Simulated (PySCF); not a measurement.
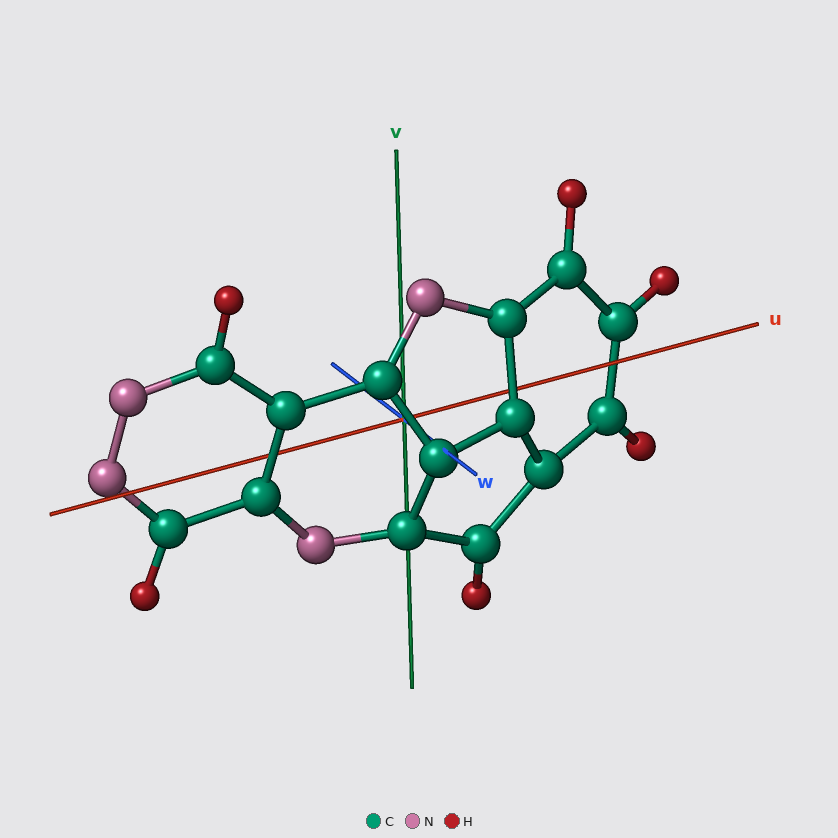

The lines u, v and w are the principal axes of the static dipole polarisability. Computed geometry: GFN2-xTB optimisation. No frequency run is at hand to confirm it as a minimum. Level of theory: ωB97X-D/6-31G* (PySCF 2.14.0).

**Along which axis is the molecule most polarisable, and along which least?**

Most along u, least along w.

**Give the three principal values.**

u 299.8, v 171.4, w 66.0 bohr³; mean 179.1, anisotropy 202.8 bohr³.

Cost: the PySCF run behind this (24 atoms in its input) needed 34 s of wall time on one thread of Arm Neoverse V1, with a peak memory of 0.63 GiB. The host was shared with other jobs, which can slow a run.
